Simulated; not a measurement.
## Ti2CO2 MXene under Ti2NCl2 MXene, AA: dipole of the cell against applied field, fitted and tested on a withheld row

System: Ti2CO2 MXene under Ti2NCl2 MXene, AA, 2 O, 4 Ti, 1 C, 2 Cl and 1 N in the cell. Cell as run: a = 3.099, b = 3.099, c = 30.717 Å, angles 90.0, 90.0, 120.0°, 10 atoms. From the study “Stack of Ti2CO2 MXene under Ti2NCl2 MXene, unshifted in a perpendicular field”.

Method: plane-wave DFT, r2SCAN-D4, built-in PAW; response to a field along the normal, atoms held. The program's warnings: xc potential rough in thin density. There is no gap over 0.03 eV, with or without the field. The first relaxation ran with spin and lost its moment, and the later runs have none; other magnetic states were not tried.

The table, with one value held back:

```tsv
applied field (V/Å)	dipole of the cell (e·Å)
-0.2	-0.0777
-0.1	-0.0137
0	?
0.1	0.1143
0.2	0.1783
0.35	0.2744
```

Choose a law, fit it, and give the withheld dipole of the cell (applied field = 0 V/Å).

**Law.** In a weak field the induced dipole is proportional to the field, so the points should lie on a straight line whose intercept is the permanent dipole. In symbols, p = c0 + c1 F, with dipole of the cell in e·Å.

**Fit.** Least squares on 5 rows: the means are 0.07 for F and 0.09512 for the value; the sums about the means are Sxx = 0.198 and Sxy = 0.126748. So c1 = Sxy/Sxx = 0.640141 and c0 = 0.09512 − c1 × 0.07 = 0.05031.

```tsv
applied field (V/Å)	computed	fit	computed − fit
-0.2	-0.0777	-0.07772	0.00002
-0.1	-0.0137	-0.01370	0.00000
0.1	0.1143	0.11432	-0.00002
0.2	0.1783	0.17834	-0.00004
0.35	0.2744	0.27436	0.00004
```

The slope, 0.64 e Å²/V, is the response of the cell; times 14.40 eV Å it is a polarisability volume α of 9.22 Å³. Over the cell's area of 8.316 Å², 4πα/A = 13.9 Å, which in a slab model is d (1 − 1/ε).

**Prediction.** At applied field = 0 V/Å the law predicts 0.05031 e·Å. The computed value is 0.0503 e·Å, within one unit of its last digit of the prediction. The row lies between fitted rows, so this is an interpolation. The miss is of the size of the rounding of the printed values.

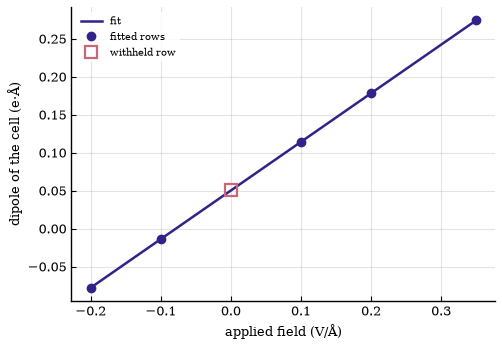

The rows, the fitted law and the withheld row.

Wall times in the study that this comes from, which may hold more runs than are used here (r2SCAN-D4, Ti4CNCl2O2, 10 atoms, k-mesh 18×18×1, cutoff 500 eV), all on 4 threads of Intel Xeon Platinum 8259CL at 2.50GHz (Skylake/Cascade Lake), shared host:

| run | runs | wall time |
| --- | --- | --- |
| SCF, bands and DOS | 2 | 84 to 88 s each |
| SCF and bands | 4 | 50 to 55 s each |

[Logs are printed without paths, hosts, clocks, repeated set-up lines and the standing remarks that a program may print on its own settings, such as how far it seeks lower states.]

[Hosts, paths, dates, database ids (printed as entryN), source tags and the programs' standing remarks are cut or masked in the printed files.]

[Maps of the electrostatic potential energy from the program leave out the sawtooth potential of an applied field or a dipole correction, so their vacuum need not be flat; planar profiles and work functions include it.]
